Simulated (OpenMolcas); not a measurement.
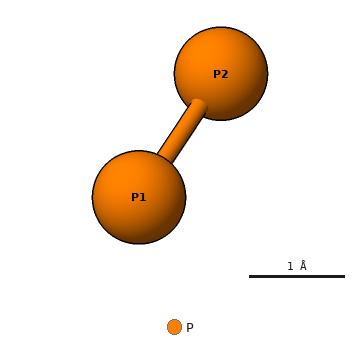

*The input geometry (ball-and-stick view, seen at an oblique angle; atoms are numbered from 1 in the order of the input).*

# Excited-state calculation of P2 (part 1 of 4)

- system: P2 (diphosphorus), SMILES P#P
- method: CASPT2/def2-TZVP (OpenMolcas 26.06)

### The input
```
* P2 CASPT2
>>> EXPORT MOLCAS_PRINT=2
&GATEWAY
BasisSet
P.def2-TZVP....
P1 0.000000 0.000000 0.000000 angstrom
P2 0.000000 0.000000 1.893400 angstrom
End of Basis
RICD
&SEWARD
&RASSCF
FileOrb
$CurrDir/step2.RasOrb
Spin
1
Nactel
4 0 0
Inactive
13
Ras2
4
CIRoot
4 4 1
OrbListing
Nothing
OrbAppear
Compact
&CASPT2
Multistate
all
IPEA
0
Sig1
0.2
&RASSI
NrOfJobIphs
1 all
IphNames
JOBMIX
EJob
```

Launched with:
```bash
export MOLCAS_MEM=1860
pymolcas step5.input > step5.log
```

### What the program printed
```
--- Start Module: gateway ---

                                              &GATEWAY

                       available to each process: 1.9 GB of memory, 1 thread

++    Symmetry information:
      ---------------------

                    Character Table for C1

                             E
                    a        1  x, y, xy, Rz, z, xz, Ry, yz, Rx, I
--

++    Basis set information:
      ----------------------

      Basis set label: P.DEF2-TZVP.........

      Electronic valence basis set:
      ------------------
      Associated Effective Charge  15.000000 au
      Associated Actual Charge     15.000000 au
      Nuclear Model: Point charge

      Shell  nPrim  nBasis  Cartesian Spherical Contaminant
         s      14       5        X
         p       9       5        X
         d       3       2                 X
         f       1       1                 X
--

++    Molecular structure info:
      -------------------------

                    ************************************************
                    **** Cartesian Coordinates / bohr, angstrom ****
                    ************************************************

     Center  Label                x              y              z                     x              y              z
        1      P1               0.000000       0.000000       0.000000              0.000000       0.000000       0.000000
        2      P2               0.000000       0.000000       3.578007              0.000000       0.000000       1.893400
--

            Nuclear Potential Energy             62.88416202 au

--- Stop Module: gateway /rc=_RC_ALL_IS_WELL_ ---

--- Start Module: seward ---

                                              &SEWARD

                       available to each process: 1.9 GB of memory, 1 thread

               SEWARD will generate:
                  Multipole Moment integrals up to order  2
                  Kinetic Energy integrals
                  Nuclear Attraction integrals (point charge)
                  One-Electron Hamiltonian integrals
                  Velocity integrals
                  Orbital angular momentum around (  0.0000   0.0000   1.7890 )
                  Velocity quadrupole around (  0.0000   0.0000   1.7890 )
                  RI decomposed two-electron repulsion integrals stored Cholesky style
                   - acCD auxiliary basis
                   - CD Threshold:   1.00E-04

                   Integrals are discarded if absolute value <: 1.00E-14
                   Integral cutoff threshold is set to       <: 1.00E-16

            Nuclear Potential Energy             62.88416202 au

      Basis set specifications :
      Symmetry species         a
      Basis functions           74

--- Stop Module: seward /rc=_RC_ALL_IS_WELL_ ---

--- Start Module: rasscf ---

                                              &RASSCF

                       available to each process: 1.9 GB of memory, 1 thread

      Header of the ONEINT file:
      --------------------------

      OrdInt status: non-squared

      Cartesian coordinates in angstrom:
      -----------------------------------------------------
      No.  Label        X            Y            Z
      -----------------------------------------------------
       1   P1         0.00000000   0.00000000   0.00000000
       2   P2         0.00000000   0.00000000   1.89340000
      -----------------------------------------------------
      Nuclear repulsion energy =   62.88416202

++    Wave function specifications:
      -----------------------------

      Number of closed shell electrons          26
      Number of electrons in active shells       4
      Max number of holes in RAS1 space          0
      Max nr of electrons in RAS3 space          0
      Number of inactive orbitals               13
      Number of active orbitals                  4
      Number of secondary orbitals              57
      Spin quantum number                      0.0
      State symmetry                             1
--

++    Orbital specifications:
      -----------------------

      Symmetry species                           1
                                                 a
      Frozen orbitals                            0
      Inactive orbitals                         13
      Active orbitals                            4
      RAS1 orbitals                              0
      RAS2 orbitals                              4
      RAS3 orbitals                              0
      Secondary orbitals                        57
      Deleted orbitals                           0
      Number of basis functions                 74
--

++    CI expansion specifications:
      ----------------------------

      Number of CSFs                            20
      Number of spin combinations               21
      Number of determinants                    36
      Number of root(s) required                 4
      Root chosen for geometry opt.              4
      CI roots used                              1     2     3     4
      weights                                0.250 0.250 0.250 0.250
      highest root included in the CI            4
      max. size of the explicit Hamiltonian     20
--

++    Optimization specifications:
      ----------------------------

      RASSCF algorithm: LK RI/DF
      Maximum number of macro iterations       200
      Maximum number of SX iterations          100
      Threshold for RASSCF energy            1.000E-08
      Threshold for max MO rotation          1.000E-01
      Threshold for max BLB element          1.000E-04
      Level shift parameter                  5.000E-01
      Make Quasi-Newton update
--

      The MO-coefficients are taken from the file:
      step2.RasOrb
      Title: RASSCF average (pseudo-natural) orbitals

      Total molecular charge    0.00

      ************************************************************************************************************************
      *                                            Wave function control section                                             *
      ************************************************************************************************************************

                                         RASSCF iterations: Energy and convergence statistics
                                         ----------------------------------------------------

          iter iter root      energy       change     param      element    value   shift minimum  type update hh:mm:ss
 Nr of preliminary CI iterations:   1
        1   1    2    0  -681.40285156    0.00E+00   7.62E-07   13  37 1 -1.55E-06   0.32   0.00    SX    NO    0:00:00
        2   1    2    0  -681.40285156   -1.57E-11   3.28E-07   12  22 1  6.28E-07   0.32   0.00    SX    NO    0:00:00
        3   1    2    0  -681.40285156   -1.59E-12  -1.67E-07   13  25 1 -3.18E-07   0.32   0.00    SX    NO    0:00:00
        4   1    2    0  -681.40285156    1.71E-12  -8.00E-08   13  25 1 -1.65E-07   0.32   0.00    SX    NO    0:00:00
      Convergence after  4 iterations
        5   1    2    0  -681.40285156   -1.82E-12  -8.00E-08   13  25 1 -8.34E-08   0.32   0.00    SX    NO    0:00:00

      ************************************************************************************************************************
                                                      Wave function printout:
                       occupation of active orbitals, and spin coupling of open shells (u,d: Spin up or down)
      ************************************************************************************************************************

      Note: transformation to natural orbitals
      has been made, which may change the order of the CSFs.

      printout of CI-coefficients larger than  0.05 for root  1
      energy=    -681.526812
      conf/sym  1111     Coeff  Weight
             1  2200  -0.95379 0.90971
             8  2002   0.16789 0.02819
            10  udud   0.14495 0.02101
            12  0220   0.16789 0.02819
            15  uudd  -0.08913 0.00794
            20  0022  -0.05827 0.00340

      printout of CI-coefficients larger than  0.05 for root  2
      energy=    -681.372497
      conf/sym  1111     Coeff  Weight
             2  2ud0   0.69901 0.48862
             5  u20d  -0.69901 0.48862
            16  u02d   0.09931 0.00986
            19  0ud2  -0.09931 0.00986

      printout of CI-coefficients larger than  0.05 for root  3
      energy=    -681.356049
      conf/sym  1111     Coeff  Weight
             2  2ud0   0.17808 0.03171
             3  2u0d   0.68091 0.46364
             4  u2d0  -0.68091 0.46364
             5  u20d   0.17808 0.03171
            17  u0d2   0.06597 0.00435
            18  0u2d  -0.06597 0.00435

      printout of CI-coefficients larger than  0.05 for root  4
      energy=    -681.356049
      conf/sym  1111     Coeff  Weight
             2  2ud0  -0.68091 0.46364
             3  2u0d   0.17808 0.03171
             4  u2d0  -0.17808 0.03171
             5  u20d  -0.68091 0.46364
            16  u02d  -0.06597 0.00435
            19  0ud2  -0.06597 0.00435

      Natural orbitals and occupation numbers for root  1
      sym 1:   1.906311   1.906311   0.093689   0.093689

      Natural orbitals and occupation numbers for root  2
      sym 1:   1.480214   1.480214   0.519786   0.519786

      Natural orbitals and occupation numbers for root  3
      sym 1:   1.490699   1.490699   0.509301   0.509301

      Natural orbitals and occupation numbers for root  4
      sym 1:   1.490699   1.490699   0.509301   0.509301

      ************************************************************************************************************************
      *                                                    Final results                                                     *
      ************************************************************************************************************************

++    Final optimization conditions:
      ------------------------------

      Average CI energy                            -681.40285156
      RASSCF energy for state  4                   -681.35604871
      Super-CI energy                                -0.00000000
      RASSCF energy change                           -0.00000000
      Max change in MO coefficients               9.604E-08
      Max non-diagonal density matrix element    -8.003E-08
      Maximum BLB matrix element                 -8.343E-08
      (orbital pair  13,  25 in symmetry   1)
      Norm of electronic gradient            3.699E-02
--

      Final state energy(ies):
      ------------------------

::    RASSCF root number  1 Total energy:   -681.52681190
::    RASSCF root number  2 Total energy:   -681.37249691
::    RASSCF root number  3 Total energy:   -681.35604871
::    RASSCF root number  4 Total energy:   -681.35604871
      Von Neumann Entropy (Root   1) =  0.54568

      Mulliken population analysis for root number:  1
      -----------------------------------------------

++    Molecular charges:
      ------------------

      Mulliken charges per centre
      ---------------------------

                P1      P2
      Total   15.0000 15.0000

      N-E      0.0000 -0.0000

      Total electronic charge=   30.000000

      Total            charge=   -0.000000
--

      Expectation values of various properties for root number:  1
      -----------------------------------------------------------

++    Molecular properties:
      ---------------------

      Charge (e):
                      =   -0.0000
      Dipole Moment (debye):
      Origin of the operator (angstrom)=    0.0000    0.0000    0.9467
                   X=  2.1653E-14               Y=  1.4243E-14               Z=  1.0253E-11           Total=  1.0253E-11
      Quadrupole Moment (debye*angstrom):
      Origin of the operator (angstrom)=    0.0000    0.0000    0.9467
                  XX= -2.6179E+01              XY= -4.3671E-14              XZ=  8.0370E-14              YY= -2.6179E+01
                  YZ=  8.3350E-14              ZZ= -2.5115E+01
      In traceless form (debye*angstrom)
                  XX= -5.3200E-01              XY= -6.5506E-14              XZ=  1.2056E-13              YY= -5.3200E-01
                  YZ=  1.2502E-13              ZZ=  1.0640E+00
--

      Von Neumann Entropy (Root   2) =  1.65317

      Mulliken population analysis for root number:  2
      -----------------------------------------------

++    Molecular charges:
      ------------------

      Mulliken charges per centre
      ---------------------------

                P1      P2
      Total   15.0000 15.0000

      N-E      0.0000 -0.0000

      Total electronic charge=   30.000000

      Total            charge=   -0.000000
--

      Expectation values of various properties for root number:  2
      -----------------------------------------------------------

++    Molecular properties:
      ---------------------

      Charge (e):
                      =   -0.0000
      Dipole Moment (debye):
      Origin of the operator (angstrom)=    0.0000    0.0000    0.9467
                   X=  6.1619E-15               Y=  2.4415E-15               Z=  1.5543E-11           Total=  1.5543E-11
      Quadrupole Moment (debye*angstrom):
      Origin of the operator (angstrom)=    0.0000    0.0000    0.9467
                  XX= -2.6261E+01              XY=  2.2127E-11              XZ=  5.7625E-14              YY= -2.6261E+01
                  YZ=  6.0475E-14              ZZ= -2.8923E+01
      In traceless form (debye*angstrom)
                  XX=  1.3306E+00              XY=  3.3190E-11              XZ=  8.6437E-14              YY=  1.3306E+00
                  YZ=  9.0713E-14              ZZ= -2.6612E+00
--

      Von Neumann Entropy (Root   3) =  1.63713

      Mulliken population analysis for root number:  3
      -----------------------------------------------

++    Molecular charges:
      ------------------

      Mulliken charges per centre
      ---------------------------

                P1      P2
      Total   15.0000 15.0000

      N-E      0.0000 -0.0000

      Total electronic charge=   30.000000

      Total            charge=   -0.000000
--

      Expectation values of various properties for root number:  3
      -----------------------------------------------------------

++    Molecular properties:
      ---------------------

      Charge (e):
                      =   -0.0000
      Dipole Moment (debye):
      Origin of the operator (angstrom)=    0.0000    0.0000    0.9467
                   X=  6.5431E-15               Y=  2.7319E-15               Z=  6.1405E-12           Total=  6.1405E-12
      Quadrupole Moment (debye*angstrom):
      Origin of the operator (angstrom)=    0.0000    0.0000    0.9467
                  XX= -2.6259E+01              XY= -6.3998E-14              XZ=  5.8184E-14              YY= -2.6259E+01
                  YZ=  6.1038E-14              ZZ= -2.8829E+01
      In traceless form (debye*angstrom)
                  XX=  1.2848E+00              XY= -9.5997E-14              XZ=  8.7276E-14              YY=  1.2848E+00
                  YZ=  9.1557E-14              ZZ= -2.5696E+00
--

      Von Neumann Entropy (Root   4) =  1.63713

      Mulliken population analysis for root number:  4
      -----------------------------------------------

++    Molecular charges:
      ------------------

      Mulliken charges per centre
      ---------------------------

                P1      P2
      Total   15.0000 15.0000

      N-E      0.0000 -0.0000

      Total electronic charge=   30.000000

      Total            charge=   -0.000000
--

      Expectation values of various properties for root number:  4
      -----------------------------------------------------------

++    Molecular properties:
      ---------------------

      Charge (e):
                      =   -0.0000
      Dipole Moment (debye):
      Origin of the operator (angstrom)=    0.0000    0.0000    0.9467
                   X=  6.5429E-15               Y=  2.7319E-15               Z=  8.0831E-12           Total=  8.0831E-12
      Quadrupole Moment (debye*angstrom):
      Origin of the operator (angstrom)=    0.0000    0.0000    0.9467
                  XX= -2.6259E+01              XY= -2.2302E-11              XZ=  5.8184E-14              YY= -2.6259E+01
                  YZ=  6.1038E-14              ZZ= -2.8829E+01
      In traceless form (debye*angstrom)
                  XX=  1.2848E+00              XY= -3.3453E-11              XZ=  8.7277E-14              YY=  1.2848E+00
                  YZ=  9.1557E-14              ZZ= -2.5696E+00
--

      Average orbitals are written to the RASORB file
      Natural orbitals for root   1 are written to the RASORB.1 file
      Natural orbitals for root   2 are written to the RASORB.2 file
      Natural orbitals for root   3 are written to the RASORB.3 file
      Natural orbitals for root   4 are written to the RASORB.4 file
      Spin density orbitals for root   1 are written to the SPDORB.1 file
      Spin density orbitals for root   2 are written to the SPDORB.2 file
      Spin density orbitals for root   3 are written to the SPDORB.3 file
      Spin density orbitals for root   4 are written to the SPDORB.4 file

--- Stop Module: rasscf /rc=_RC_ALL_IS_WELL_ ---
           step5.RasOrb.4 step5.rasscf.h5 step5.SpdOrb.1 step5.SpdOrb.2 step5.SpdOrb.3 step5.SpdOrb.4 xmldump
--- Module rasscf spent 2 seconds ---

--- Start Module: caspt2 ---

                                              &CASPT2

                       available to each process: 1.9 GB of memory, 1 thread

++    Wave function specifications:
      -----------------------------
```

The OpenMolcas run behind this (2 atoms in its input) needed 6 s of wall time on one thread of AMD EPYC 7R43 (Zen 3). The host was shared, so the time is rough.
